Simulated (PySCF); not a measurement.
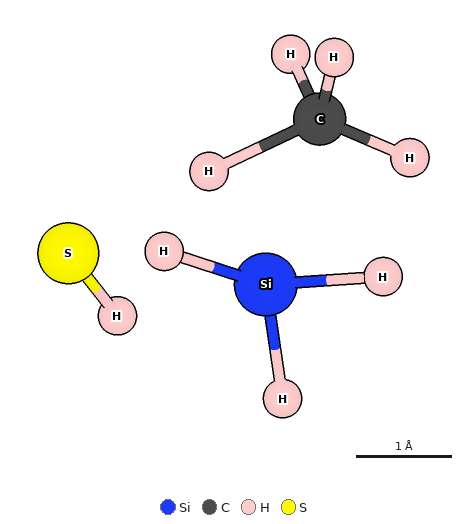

Fig. 1: The structure as given in the input (ball-and-stick view, seen at a tilt). Bond lengths as drawn: C–H 1.08 to 1.32 Å, H–S 1.33 Å and H–Si 1.45 to 1.48 Å.

Frequency calculation, with input and output: CH8SSi

The run: frequency calculation of CH8SSi. Method and program: RKS PBE0-D4/def2-SVP, density fitting (PySCF 2.14.0).

**Input file**
```python
import json, numpy as np
from pyscf import gto, scf, dft, mp, cc
EV, BOHR = 27.211386245988, 0.529177210903
mol = gto.M(atom="""
Si -0.796500 0.844600 -0.237700
C -0.042800 -0.937000 0.758900
H -0.868800 0.609600 -1.667000
H -2.175300 0.591400 0.242400
H -0.365900 2.027700 0.476800
H 0.844500 -0.202400 0.113700
S 1.870800 0.853700 -0.803400
H -0.433000 -0.673100 1.735800
H 0.851000 -1.538200 0.975500
H -0.719700 -1.625000 0.263000
H 1.835700 0.048700 -1.858000
""", basis="def2-svp", charge=0, spin=0, max_memory=8670, verbose=0)
def mean_field(mol, dm=None):
    mf = dft.RKS(mol, xc="pbe0").density_fit()
    mf.conv_tol = 1e-9; mf.grids.level = 4
    mf.kernel(dm0=dm)
    if not mf.converged: mf = mf.newton().run(mf.mo_coeff, mf.mo_occ)
    assert mf.converged
    return mf
def d4(mol):
    from pyscf.dispersion.dftd4 import DFTD4Dispersion
    real = gto.M(atom=[(mol.atom_pure_symbol(i), mol.atom_coord(i)) for i in range(11)], unit='B', charge=mol.charge, spin=None, basis='def2-svp', verbose=0)
    r = DFTD4Dispersion(real, xc="pbe0", atm=True).get_dispersion(grad=True); return r["energy"], r["gradient"]
def energy_and_gradient(mol, dm=None):
    mf = mean_field(mol, dm); e, g = d4(mol)
    return mf, (mf.e_tot + e) * EV, (mf.nuc_grad_method().kernel()[:11] + g) * EV / BOHR
out = {}
from pyscf.hessian import thermo
mf = mean_field(mol); n = mol.natm; h = mf.Hessian().kernel(); x0 = mol.atom_coords()
for i in range(n):
    for a in range(3):
        g = []
        for s in (1, -1):
            x = x0.copy(); x[i, a] += s * 0.005; g.append(d4(mol.set_geom_(x, unit='B', inplace=False))[1])
        h[i, :, a, :] += (g[0] - g[1]) / 0.01
for i in range(n): h[i, i] -= h[i].sum(0)  # translational sum rule: the analytic Hessian lacks the grid's response
w = thermo.harmonic_analysis(mol, h, imaginary_freq=False)['freq_wavenumber']; r = w[w > 0] * 1.239842e-4; T = [298.15, 498.15, 698.15, 898.15]
print("Vibrations: " + " ".join(f"{a:.2f}" for a in w) + f" cm⁻¹, zero-point energy {r.sum() / 2:.6f} eV")
A = [r.sum() / 2 + 8.617333e-5 * t * np.log(1 - np.exp(-r / 8.617333e-5 / t)).sum() for t in T]
out.update(energy=(mf.e_tot + d4(mol)[0]) * EV, converged=True, hessian=(h.transpose(0, 2, 1, 3).reshape(3 * n, -1) * EV / BOHR**2).round(5).tolist(), temperatures=T, free_energy=A)
out['s2'] = mf.spin_square()[0]; out['nelec'] = mol.nelec
print(f"Total energy {out['energy']:.6f} eV, <S^2> {out['s2']:.4f}")
json.dump(out, open("out.json", "w"), default=float)
```

Run on 4 threads of Arm Neoverse V2, 23 GiB of memory available, shared host.

Command:
```bash
OMP_NUM_THREADS=4 python run.py
```

**What the program printed**
```
Vibrations: -1010.20 -345.10 -260.19 166.59 222.06 251.50 311.79 439.27 526.89 559.86 619.83 703.82 846.72 915.13 1033.21 1059.52 1251.46 1285.30 1393.98 1497.33 2282.93 2426.25 2483.94 2883.04 3137.57 3248.29 3327.75 cm⁻¹, zero-point energy 2.037931 eV
Total energy -19862.797262 eV, <S^2> 0.0000
```

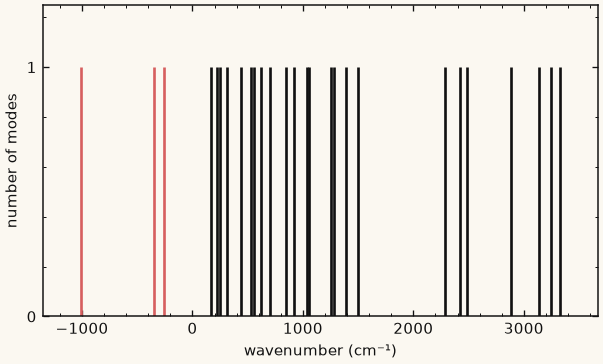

Fig. 2: Harmonic vibrational wavenumbers from the force constants; neighbouring modes closer than 20 cm⁻¹ are counted in one stick, and imaginary ones are drawn at negative wavenumbers. 27 modes from 1010i to 3328 cm⁻¹, 3 imaginary beyond 8i (1010i, 345i, 260i cm⁻¹): not a minimum.

**Summary**

- outcome: converged
- total energy: −19862.7973 eV
- wall time: 93 s (CPU time 5.5 min)
- peak memory: 1.2 GiB
